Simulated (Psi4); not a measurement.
# CH2FO (SMILES [O]CF): a chain of runs

Wanted: a structure relaxation (UPBE0/pcseg-1), then the harmonic vibrations, then the excited states (TDA-PBE0/pcseg-1) of CH2FO. 

The results are computed with Psi4 1.11.

## Step 1: The structure to begin with

CH2FO has 5 atoms, charge 0, and is taken as a doublet. As SMILES, `[O]CF`. Geometry: relaxed at PBE0-D4/def2-TZVP. The run starts from this shape.

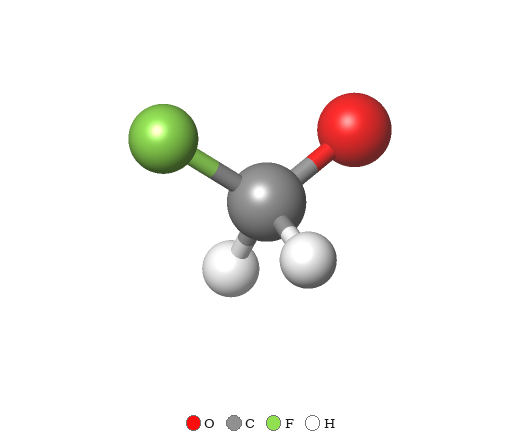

Viewed from a chosen angle; oxygen red, carbon grey, fluorine green, hydrogen white.

## Step 2: A structure relaxation at UPBE0/pcseg-1 (density fitting) (run 1)

ch2fo.in reads:

```
memory 1600 mb

molecule {
  0 2
  O
  C 1 1.303329
  F 2 1.376313 1 115.35109
  H 2 1.109261 1 109.44467 3 121.31978
  H 2 1.109408 4 107.32877 1 -118.68001
  units angstrom
  symmetry c1
}

set {
  reference    uks
  geom_maxiter 60
}

E, wfn = optimize('pbe0/pcseg-1', return_wfn=True)
```

The run is started by

```bash
$ psi4 ch2fo.in ch2fo.out -n 1
```

ch2fo.out:

```text
Psi4 1.11 release

gradient() will perform analytic gradient computation.

   => Loading Basis Set <=

    Name: PCSEG-1
    Role: ORBITAL
    Keyword: BASIS

         ---------------------------------------------------------
                                   SCF
                              UKS Reference
                        1 Threads,   1525 MiB Core
         ---------------------------------------------------------

  ==> Geometry <==

    Molecular point group: c1
    Full point group: C1

    Geometry (in Angstrom), charge = 0, multiplicity = 2:

[... 153 lines left out ...]
   @DF-UKS iter   7:  -214.03710481383024   -2.70879e-05   1.91593e-05 DIIS
[... 19 lines left out ...]
   @S   Observed:                5.000000000E-01
[... 79 lines left out ...]
 Dipole Z            :          0.1638480            0.3003624            0.4642105
[... 257 lines left out ...]
   @DF-UKS iter   4:  -214.03712756014394   -6.90789e-08   1.81723e-06 DIIS
[... 20 lines left out ...]
    Final Occupation by Irrep:
[... 85 lines left out ...]
    Weights Tolerance      =       1.00E-15
[... 153 lines left out ...]
   @DF-UKS iter   5:  -214.03712809987309   -2.41840e-10   1.37500e-07 DIIS
[... 64 lines left out ...]
    Nuclear Repulsion Energy =             71.9831987316100594
[... 124 lines left out ...]
	Measures of convergence in internal coordinates in au.
[... 3 lines left out ...]
	----------------------------------------------------------------------------------------------
	   Step    Total Energy     Delta E     Max Force     RMS Force      Max Disp      RMS Disp
	----------------------------------------------------------------------------------------------
	  Convergence Criteria     1.00e-06 *    3.00e-04 *             o    1.20e-03 *             o
	----------------------------------------------------------------------------------------------
	     3    -214.03712810   -5.35e-07 *    1.42e-04 *    4.36e-05 o    2.14e-03      1.05e-03 o  ~
	----------------------------------------------------------------------------------------------

Next Geometry in Ang
	Fragment 1 (Ang)

	    O   0.0000107376   0.4596745619  -1.1251106612
	    C  -0.0000064986   0.4598517650   0.1808629540
	    F   0.0000008838  -0.7838501108   0.7754159771
	    H   0.8970583538   1.0047763467   0.5469330028
	    H  -0.8970922435   1.0047558610   0.5469086998

    Final optimized geometry and variables:
    Molecular point group: c1
    Full point group: C1

    Geometry (in Angstrom), charge = 0, multiplicity = 2:

    O
    C             1    1.305607
    F             2    1.378498      1  115.581152
    H             2    1.111791      1  109.276477      3  121.311271
    H             2    1.111792      4  107.505375      1 -118.488580

    Psi4 run time: 0:00:18.12

[set-up sections that repeat, and orbital energies of the middle runs, are left out above]
```

Standard output:

```text
Optimizer: Optimization complete!
```

It took 20 s on 1 thread of Intel Xeon Platinum 8259CL at 2.50GHz (Skylake/Cascade Lake), shared host; peak memory 0.39 GiB.

Steps, from the record of the run:

| step | energy from the first frame kept (eV) | largest force (eV/Å) |
| --- | --- | --- |
| 0 | 0.0000 | 0.1412 |
| 1 | -0.0006 | 0.0365 |
| 2 | -0.0006 | 0.0232 |

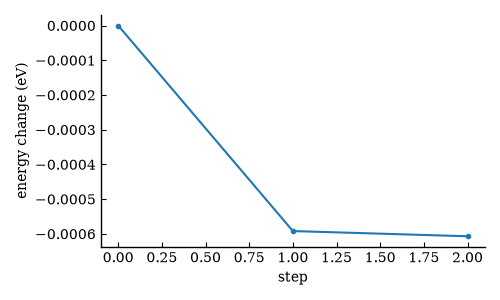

Energy along the run.

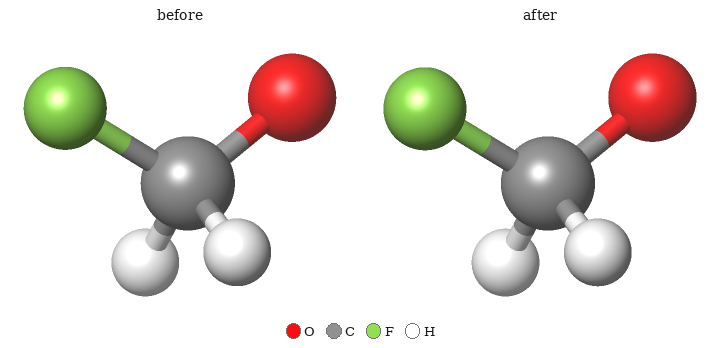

Before and after, at one scale.

After the run. Bond lengths: O1–C2 1.306 Å, C2–F3 1.378 Å, C2–H4 1.112 Å, C2–H5 1.112 Å. Angles: O1–C2–F3 115.6°, O1–C2–H4 109.3°, O1–C2–H5 109.3°, F3–C2–H4 107.5°, F3–C2–H5 107.5°, H4–C2–H5 107.5°.

## Step 3: Vibrational wavenumbers at UPBE0/pcseg-1 (density fitting) (run 2)

ch2fo.inp reads:

```
memory 1600 MB

molecule geom {
  0 2
  O     -2.12742533     0.38419644     1.15658798
  C     -0.02029566    -0.02280521    -0.06062997
  F      2.09613713    -0.33150710     1.42643520
  H     -0.22163842    -1.75198210    -1.23686354
  H      0.35177063     1.58564651    -1.36008314
  units au
}

set {
  basis                      pcseg-1
  reference                  uks
  t                          400.0
  rotational_symmetry_number 1
}

result, w = frequency("pbe0", return_wfn=True)
```

The run is started by

```bash
$ psi4 -n 1 ch2fo.inp ch2fo.out
```

ch2fo.out:

```text
Psi4 1.11 release

         ----------------------------------------------------------
                                   FINDIF
         ----------------------------------------------------------

  Using finite-differences of gradients to determine vibrational frequencies and
  normal modes. Resulting frequencies are only valid at stationary points.
    Generating geometries for use with 3-point formula.
    Displacement size will be 5.00e-03.
    Number of atoms is 5.
    Number of irreps is 1.
    Number of SALCs is 12.
    Translations projected? 1. Rotations projected? 0.
    Index of SALCs per irrep:
      1 :  0  1  2  3  4  5  6  7  8  9  10  11
    Number of SALCs per irrep:
      Irrep 1: 12
    Number of geometries (including reference) is 25.
    Number of displacements per irrep:
      Irrep 1: 24
 25 displacements needed ...

  //>>>>>>>>>>>>>>>>>>>>>>>>>>>>>>>>>>>//
  //    FiniteDifference Computations  //
  //<<<<<<<<<<<<<<<<<<<<<<<<<<<<<<<<<<<//

[... 196 lines left out ...]
   @DF-UKS iter  12:  -214.03712809968087   -7.53175e-12   1.13147e-08 DIIS
[... 703 lines left out ...]
   @DF-UKS iter   5:  -214.03697507609189   -1.27470e-03   3.11641e-04 ADIIS/DIIS
[... 520 lines left out ...]
    Weights Tolerance      =       1.00E-15
[... 566 lines left out ...]
    DFT Exchange-Correlation Energy =     -18.9153395886927846
[... 605 lines left out ...]
   @Spin Contamination Metric:   4.158969416E-03
[... 607 lines left out ...]
   @DF-UKS iter   8:  -214.03712737668582   -9.50853e-07   3.73663e-06 DIIS
[... 520 lines left out ...]
    Weights Tolerance      =       1.00E-15
[... 566 lines left out ...]
    One-Electron Energy =                -437.7166643887114788
[... 613 lines left out ...]
   @DF-UKS iter  13:  -214.03712515702051   -2.78533e-12   1.06370e-08 DIIS
[... 672 lines left out ...]
    Translational S                         39.052 [cal/(mol K)]      163.394 [J/(mol K)]       0.06223351 [mEh/K] (mol. weight = 49.0090 [u], P = 101325.00 [Pa])
[... 49 lines left out ...]
  Gibbs free energy, G = H - T * S
    Electronic contrib to G beyond E_e      -0.551 [kcal/mol]       -2.305 [kJ/mol]      -0.00087803 [Eh]
    Translational contrib to G             -13.634 [kcal/mol]      -57.043 [kJ/mol]      -0.02172659 [Eh]
    Rotational contrib to G                 -7.765 [kcal/mol]      -32.489 [kJ/mol]      -0.01237425 [Eh]
    Vibrational contrib to G                18.833 [kcal/mol]       78.795 [kJ/mol]       0.03001159 [Eh]
  Correction G                              -3.117 [kcal/mol]      -13.042 [kJ/mol]      -0.00496728 [Eh]
  Total G, Gibbs energy at  400.00 [K]                                                 -214.04209538 [Eh]
  *** Absolute Gibbs energy, not a free energy of formation ***

    Psi4 run time: 0:02:55.98

[set-up sections that repeat, and orbital energies of the middle runs, are left out above]
```

On the terminal:

```text
Warning: used thermodynamics relations inappropriate for low-frequency modes: ['560.3872']
```

It took 3 min on 1 thread of Intel Xeon Platinum 8259CL at 2.50GHz (Skylake/Cascade Lake), shared host; peak memory 0.38 GiB.

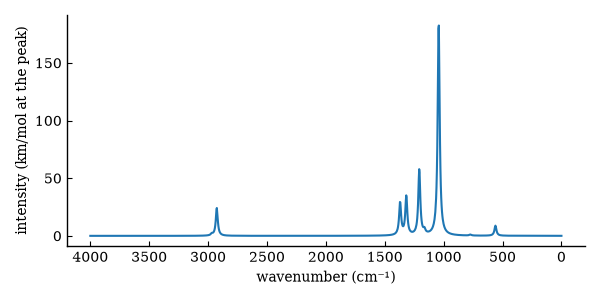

Harmonic infrared spectrum, unscaled, lines broadened by 10 cm⁻¹.

## Step 4: The vertical excitations at TDA-PBE0/pcseg-1 (density fitting, save jk yes) (run 3)

calc.dat reads:

```
memory 1600 mb

molecule molecule1 {
  0 2
  O     -2.12742533     0.38419644     1.15658798
  C     -0.02029566    -0.02280521    -0.06062997
  F      2.09613713    -0.33150710     1.42643520
  H     -0.22163842    -1.75198210    -1.23686354
  H      0.35177063     1.58564651    -1.36008314
  units bohr
}

set {
  basis     pcseg-1
  reference uks
  save_jk   true
}

from psi4.driver.procrouting.response.scf_response import tdscf_excitations
e_tot, wfn = energy('pbe0', return_wfn=True)
states = tdscf_excitations(wfn, states=4, tda=True)
```

The run is started by

```bash
$ psi4 -i calc.dat -o calc.out -n 1
```

calc.out:

```text
Psi4 1.11 release

   => Loading Basis Set <=

    Name: PCSEG-1
    Role: ORBITAL
    Keyword: BASIS

         ---------------------------------------------------------
                                   SCF
                              UKS Reference
                        1 Threads,   1525 MiB Core
         ---------------------------------------------------------

  ==> Geometry <==

    Molecular point group: c1
    Full point group: C1

    Geometry (in Bohr), charge = 0, multiplicity = 2:

[... 146 lines left out ...]
   @DF-UKS iter SAD:  -213.59541389441426   -2.13595e+02   0.00000e+00
[... 3 lines left out ...]
   @DF-UKS iter   4:  -214.03570064557118   -3.50123e-03   1.04355e-03 DIIS/ADIIS
[... 3 lines left out ...]
   @DF-UKS iter   8:  -214.03712805416666   -9.55370e-07   3.74806e-06 DIIS
[... 11 lines left out ...]
   @S^2 Expected:                7.500000000E-01
[... 39 lines left out ...]
    Final Occupation by Irrep:
[... 12 lines left out ...]
    Two-Electron Energy =                 170.6154357173878395
[... 3 lines left out ...]
    Total Energy =                       -214.0371280964694165
[... 33 lines left out ...]
**********                               WARNING                                **********
[... 56 lines left out ...]
Excited State    1 (1 A):   0.04486 au   1015.66 nm f = 0.0003
[... 7 lines left out ...]
Excited State    2 (1 A):   0.15602 au   292.03 nm f = 0.0000
Alpha orbitals:
  Sums of squares: Xssq =  1.428564e-03
Beta orbitals:
  Sums of squares: Xssq =  9.985714e-01
      9a (b) ->  13a (b)   -0.367504 (13.506%)
     10a (b) ->  13a (b)   -0.925848 (85.719%)

Excited State    3 (1 A):   0.18070 au   252.15 nm f = 0.0377
Alpha orbitals:
  Sums of squares: Xssq =  1.426395e-02
Beta orbitals:
  Sums of squares: Xssq =  9.857361e-01
     11a (b) ->  13a (b)    0.988535 (97.720%)

Excited State    4 (1 A):   0.24539 au   185.68 nm f = 0.0042
Alpha orbitals:
  Sums of squares: Xssq =  1.875066e-03
Beta orbitals:
  Sums of squares: Xssq =  9.981249e-01
      9a (b) ->  13a (b)   -0.923429 (85.272%)
     10a (b) ->  13a (b)    0.372895 (13.905%)

******************************************************************************************
**********                               WARNING                                **********
**********       The names of excited state variables changed between 1.5       **********
**********     and 1.6. For a quick solution, remove the symmetry specifier     **********
**********   from the variable name. For full details, see 'Notes on Psivars'   **********
**********                        in the documentation.                         **********
******************************************************************************************

    Psi4 run time: 0:00:16.00
```

Wall time 18 s (1 thread of Intel Xeon Platinum 8259CL at 2.50GHz (Skylake/Cascade Lake), shared host); peak memory 0.37 GiB.

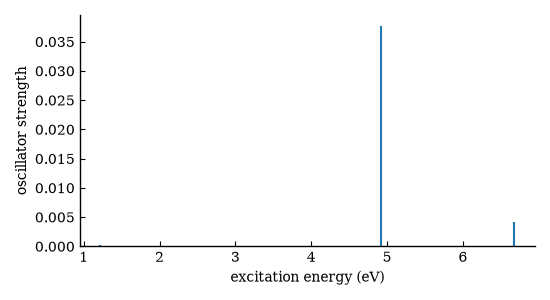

Vertical excitations as sticks.

The roots found:

| excited state | energy (eV) | strength | label |
| --- | --- | --- | --- |
| 1 | 1.221 | 0.0003 | A 1 |
| 2 | 4.246 | 0.0000 | A 1 |
| 3 | 4.917 | 0.0377 | A 1 |
| 4 | 6.677 | 0.0042 | A 1 |

## Step 5: Summary of results

| quantity | value |
| --- | --- |
| run 1, UPBE0/pcseg-1: total energy at the end | -214.03713 Eh |
| run 1, UPBE0/pcseg-1: dipole moment | 2.28 D |
| run 1, UPBE0/pcseg-1: HOMO energy (highest over α and β) | -9.31 eV |
| run 1, UPBE0/pcseg-1: LUMO energy (lowest over α and β) | -4.31 eV |
| run 1, UPBE0/pcseg-1: ⟨S²⟩ | 0.754 |
| run 2, UPBE0/pcseg-1: lowest harmonic wavenumber | 560 cm⁻¹ |
| run 2, UPBE0/pcseg-1: highest harmonic wavenumber | 2968 cm⁻¹ |
| run 2, UPBE0/pcseg-1: zero-point energy | 79.7 kJ/mol |
| run 2, UPBE0/pcseg-1: ideal-gas entropy at 400 K (symmetry number 1 as used) | 64.9 cal/(mol K) |
| run 3, TDA-PBE0/pcseg-1: ground-state or mean-field energy | -214.03713 Eh |
| run 3, TDA-PBE0/pcseg-1: dipole moment (PBE0 Kohn–Sham density) | 2.28 D |
| run 3, TDA-PBE0/pcseg-1: HOMO energy (PBE0 Kohn–Sham orbitals) (highest over α and β) | -9.31 eV |
| run 3, TDA-PBE0/pcseg-1: LUMO energy (PBE0 Kohn–Sham orbitals) (lowest over α and β) | -4.31 eV |
| run 3, TDA-PBE0/pcseg-1: ⟨S²⟩ | 0.754 |
| run 3, TDA-PBE0/pcseg-1: lowest excitation energy | 1.22 eV |

What this shows: The optimisation (run 1, UPBE0/pcseg-1) took 3 steps and changed the energy by -0.001 eV. All 9 modes are real, so the shape is a minimum at this level. The brightest of the 4 transitions from the ground state lies at 4.92 eV (252 nm, f = 0.038); the lowest, at 1.22 eV, has f = 0.000.
